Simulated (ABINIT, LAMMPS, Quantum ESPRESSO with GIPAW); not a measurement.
# From local structure to NMR parameters in Si13H4O28

The model is an amorphous hydroxylated silica of 45 atoms, Si13H4O28, relaxed by DFT.

```
Si H O
1.0
     8.38190    0.07701    0.03217
     0.07453    8.33756   -0.09201
     0.03116   -0.09260    8.70383
Si H O
13 4 28
Direct
  0.17436 0.07175 0.06413
  0.65850 0.35196 0.11341
  0.11968 0.74358 0.93219
  0.32046 0.53762 0.13418
  0.77592 0.65995 0.27820
  0.94203 0.11541 0.53063
  0.46131 0.77828 0.37104
  0.76931 0.79709 0.95628
  0.24243 0.90689 0.62187
  0.16335 0.29260 0.34766
  0.41181 0.23701 0.61081
  0.63391 0.09990 0.37516
  0.86135 0.15735 0.88629
  0.40819 0.31748 0.85935
  0.36327 0.05893 0.87687
  0.61279 0.61609 0.82691
  0.97118 0.78244 0.40635
  0.93366 0.69674 0.90701
  0.37742 0.70015 0.22111
  0.74748 0.79259 0.14340
  0.08568 0.97860 0.53418
  0.12727 0.88269 0.06689
  0.18887 0.81996 0.77610
  0.73809 0.29989 0.94707
  0.33742 0.77430 0.51585
  0.35792 0.05740 0.66909
  0.61574 0.72597 0.86578
  0.22783 0.58828 0.97805
  0.62676 0.67901 0.40254
  0.02954 0.17059 0.97907
  0.78060 0.98427 0.90979
  0.47674 0.42390 0.08967
  0.19122 0.44539 0.23969
  0.94607 0.67702 0.36367
  0.65665 0.19332 0.21686
  0.98782 0.27083 0.42768
  0.34622 0.10256 0.98126
  0.28278 0.30790 0.49222
  0.50034 0.96579 0.34380
  0.80075 0.02129 0.43835
  0.43231 0.35719 0.75720
  0.77210 0.48264 0.19640
  0.89561 0.17817 0.70305
  0.19550 0.13194 0.24104
  0.57841 0.22268 0.51463
```

Atoms are numbered through the whole cell, in this order.

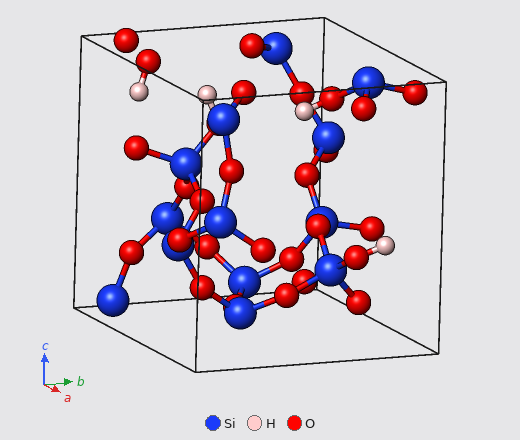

The relaxed model (silicon blue, hydrogen pink, oxygen red). Bonds to atoms that aren't drawn are left out.

```
atom      surroundings    further  mean bond (Å)  bridge angle (°)
 Si1                Q3  next 3 Si          1.633               139
 Si2                Q4  next 4 Si          1.629               147
 Si3                Q4  next 4 Si          1.627               143
 Si4                Q4  next 4 Si          1.630               145
 Si5                Q3  next 3 Si          1.636               135
 Si6                Q4  next 4 Si          1.636               138
 Si7                Q4  next 4 Si          1.625               137
 Si8                Q3  next 3 Si          1.635               141
 Si9                Q4  next 4 Si          1.626               150
Si10                Q4  next 4 Si          1.626               140
Si11                Q3  next 3 Si          1.629               142
Si12                Q4  next 4 Si          1.624               138
Si13                Q4  next 4 Si          1.631               148
 O18  bridging Si-O-Si          -          1.639               130
 O19  bridging Si-O-Si          -          1.618               147
 O20  bridging Si-O-Si          -          1.642               136
 O21  bridging Si-O-Si          -          1.640               148
 O22  bridging Si-O-Si          -          1.633               132
 O23  bridging Si-O-Si          -          1.613               174
 O24  bridging Si-O-Si          -          1.637               135
 O25  bridging Si-O-Si          -          1.624               136
 O26  bridging Si-O-Si          -          1.653               142
 O27             Si-OH          -          1.628                 -
 O28  bridging Si-O-Si          -          1.628               133
 O29  bridging Si-O-Si          -          1.641               124
 O30  bridging Si-O-Si          -          1.639               146
 O31  bridging Si-O-Si          -          1.623               158
 O32  bridging Si-O-Si          -          1.643               155
 O33  bridging Si-O-Si          -          1.624               145
 O34             Si-OH          -          1.621                 -
 O35  bridging Si-O-Si          -          1.613               154
 O36  bridging Si-O-Si          -          1.640               123
 O37             Si-OH          -          1.633                 -
 O38  bridging Si-O-Si          -          1.616               153
 O39  bridging Si-O-Si          -          1.621               142
 O40  bridging Si-O-Si          -          1.638               127
 O41             Si-OH          -          1.616                 -
 O42  bridging Si-O-Si          -          1.625               144
 O43  bridging Si-O-Si          -          1.627               155
 O44  bridging Si-O-Si          -          1.626               139
 O45  bridging Si-O-Si          -          1.627               131
```

Q: Estimate the NMR parameters of these atoms (PBE; GIPAW shieldings, PAW field gradients).

Reference lines, from the same functional and files: 29Si: δ = (302.9 − σ) / 1.311, zero at TMS, fitted to 7 measured sites in BaSiO3, Li2Si2O5, LiAlSi2O6, SiO2, SrLi2SiO4 and Zn4Si2O7(OH)2·H2O, with a scatter of 0.98 ppm (standard error over the points kept); 17O: δ = (262.7 − σ) / 1.179, zero at liquid water, fitted to 6 measured sites in Al2O3, Li2SO4·H2O, MgO and SiO2, with a scatter of 5.2 ppm (standard error over the points kept). Those crystals were relaxed in atoms and cell by pw.x. The σ that goes into the lines is σ_iso plus the shape term of a spherical sample, 7.1 ppm here. No line is used for 1H: fewer than four measured compounds were at hand. The silicon line rests on four-coordinate oxides alone.

σ_iso holds no macroscopic shape term. The field-gradient run gave no result, so no couplings are given.

```
atom  σ_iso (ppm)  span (ppm)  δ_iso (ppm)
 Si1        418.7        36.9        -93.8
 Si2        436.8        17.5       -107.6
 Si3        428.8        45.9       -101.5
 Si4        435.3        18.1       -106.5
 Si5        413.5        62.9        -89.8
 Si6        425.5        29.9        -99.0
 Si7        424.9        20.3        -98.5
 Si8        420.8        49.6        -95.4
 Si9        435.8        36.6       -106.8
Si10        428.3        31.8       -101.1
Si11        419.1        73.4        -94.1
Si12        427.1        19.8       -100.2
Si13        437.2        26.7       -107.9
 O18        199.4           -         47.6
 O19        202.8           -         44.7
 O20        189.4           -         56.1
 O21        199.4           -         47.6
 O22        193.1           -         53.0
 O23        211.0           -         37.8
 O24        210.3           -         38.3
 O25        211.0           -         37.8
 O26        191.4           -         54.4
 O27        258.0           -         -2.1
 O28        214.5           -         34.8
 O29        194.2           -         52.0
 O30        199.8           -         47.2
 O31        210.7           -         38.0
 O32        205.3           -         42.6
 O33        202.5           -         45.0
 O34        243.9           -          9.8
 O35        210.2           -         38.5
 O36        190.7           -         55.0
 O37        227.4           -         23.9
 O38        203.4           -         44.2
 O39        203.6           -         44.0
 O40        196.1           -         50.4
 O41        244.3           -          9.5
 O42        203.2           -         44.4
 O43        210.7           -         38.0
 O44        202.6           -         44.9
 O45        194.7           -         51.6
```

The mean 29Si shift falls with the number of bridging anions, by 10 ppm per bridge from Q3 to Q4, the order on which Qn assignments rest. Over the 9 sites of class Q4, δ_iso falls with the mean bridging angle, by 0.78 ppm for each degree (correlation -0.96). A cell this small, quenched at 20 K/ps, samples local units but gives no reliable shares of them. The protons were placed by hand on the quenched network, which was not melted with them. The response used a single k-point, (¼, ¼, ¼). In tests on three oxide cells of about 25 atoms that left errors of 1 to 3.5 ppm on Si and Al, under 1 ppm on B, Li and H and 5 to 12 ppm on O (r.m.s., against a shifted 2×2×2 mesh); other nuclei were not tested. Spans missed by up to 10 ppm on Si and Al and by tens of ppm on O, so none are given for anions.

Figure made from data computed with Quantum ESPRESSO with GIPAW.

Wall times in the study that this comes from, which may hold more runs than are used here (PBE, Si13H4O28, 45 atoms, k-mesh 1×1×1, cutoff 50 Ry), all on 8 MPI ranks of Arm Neoverse V2, shared host:

| program | run | wall time |
| --- | --- | --- |
| Quantum ESPRESSO's pw.x | SCF | 79 s |
| Quantum ESPRESSO's gipaw.x | NMR shieldings | 9.3 min |

Each time is that of one step. Some steps read the files of earlier runs, which need not all be listed here.

[Logs are printed without paths, hosts, clocks, repeated set-up lines and the standing remarks that a program may print on its own settings, such as how far it seeks lower states.]

[Hosts, paths, dates, database ids (printed as entryN), source tags and the programs' standing remarks are cut or masked in the printed files.]

[Where a shifted k mesh is named, it is that of the shielding runs; field gradients and relaxations by the unnamed code can have run on the unshifted mesh.]

[This study's Quantum ESPRESSO runs used a patched development version (8.0dev).]
